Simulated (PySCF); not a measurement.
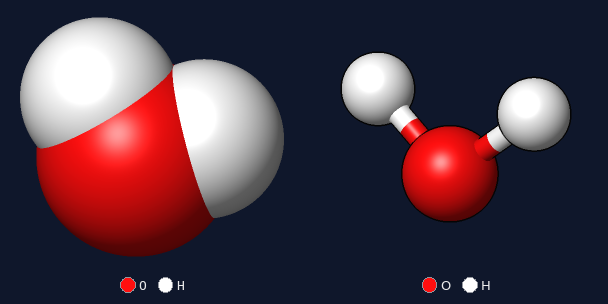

Figure made from data computed with PySCF.

Two views of one molecule.

Identify the structure.

It has 3 atoms: 2 hydrogen and 1 oxygen (H₂O). The point group is C2v. Coordination: 1 O bent.

Timing: the PBE0-D4/def2-TZVP relaxation behind this (3 atoms in its input) needed 3 s (wall time) on 4 threads of Arm Neoverse V1. The host was shared with other jobs, which can slow a run.
